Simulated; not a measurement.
## Run report: SiHCl, single-point calculation

System: SiHCl, SMILES [SiH]Cl.
Method: CCSD(T)/aug-pcseg-1, RKS.

The geometry comes from this level: PBE0-D4/def2-TZVP.

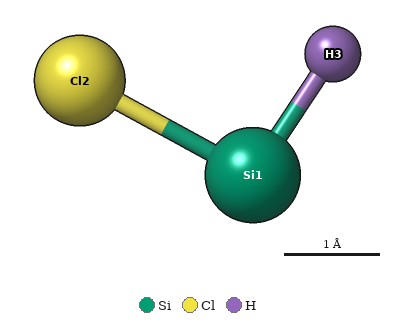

The structure as given in the input (ball-and-stick view, seen on its broad side; atoms are numbered from 1 in the order of the input). Bond lengths as drawn: Cl–Si 2.08 Å and H–Si 1.53 Å.

Input file
```yaml
basis:
  gaussian:
    orbitals: aug-pcseg-1.json
crystal:
  periodic: [false, false, false]
  atoms:
    - {symbol: Si, position_ang: [-0.548300, 0.570970, -0.233910]}
    - {symbol: Cl, position_ang: [1.275420, 0.352820, 0.736230]}
    - {symbol: H, position_ang: [-0.727130, -0.923790, -0.502320]}
hamiltonian:
  xc: {name: CCSD(T)}
scf:
  omitted_lower_state_checks: [cluster_reference]
```

Hardware: 1 thread of Intel Xeon (Granite Rapids), 16 GiB of memory available, shared host.

Command:
```bash
dft run job.yaml --threads 1 --pin off --max-ram 3480MiB --events-out events.jsonl --progress --plain --runs-dir runs
```

Log
```
Error: YAML parse error: error: line 11 column 7: hamiltonian.xc: no functional is named "CCSD(T)"; the names, which are not case-sensitive, are SVWN5, SPW92, PBE, PBE0, PBEsol, revPBE, revPBE0, RPBE, rPW86-PBE, HSE06, wPBEh, LC-wPBE, HISS, HF, BLYP, B3LYP, B3LYP5, BHLYP, CAM-B3LYP, r2SCAN, r2SCANh, r2SCAN0, r2SCAN50, B97, wB97, wB97X, wB97X-V, B97M-V, wB97M-V, B2PLYP, B2GP-PLYP, PBE0-DH, PBE-QIDH
  --> <input>:11:7
   |
 9 |     - {symbol: H, position_ang: [-0.727130, -0.923790, -0.502320]}
10 | hamiltonian:
11 |   xc: {name: CCSD(T)}
   |       ^ hamiltonian.xc: no functional is named "CCSD(T)"; the names, which are not case-sensitive, are SVWN5, SPW92, PBE, PBE0, PBEsol, revPBE, revPBE0, RPBE, rPW86-PBE, HSE06, wPBEh, LC-wPBE, HISS, HF, BLYP, B3LYP, B3LYP5, BHLYP, CAM-B3LYP, r2SCAN, r2SCANh, r2SCAN0, r2SCAN50, B97, wB97, wB97X, wB97X-V, B97M-V, wB97M-V, B2PLYP, B2GP-PLYP, PBE0-DH, PBE-QIDH
12 | scf:
13 |   omitted_lower_state_checks: [cluster_reference]
   |
```

What the run reported

```csv
quantity,value
outcome,refused by the program
```

Diagnosis

Some settings of this run were drawn to be unusual or wrong (xc set to CCSD(T) (from mrci-relaxed)). The program refused the input: “YAML parse error: error: line 11 column 7: hamiltonian.xc: no functional is named "CCSD(T)" …”

Cost: the run behind this (3 atoms in its input) lasted 0.02 s of wall time on one thread of Intel Xeon 6975P-C (Granite Rapids). The machine was shared with other jobs. The program was a development build.
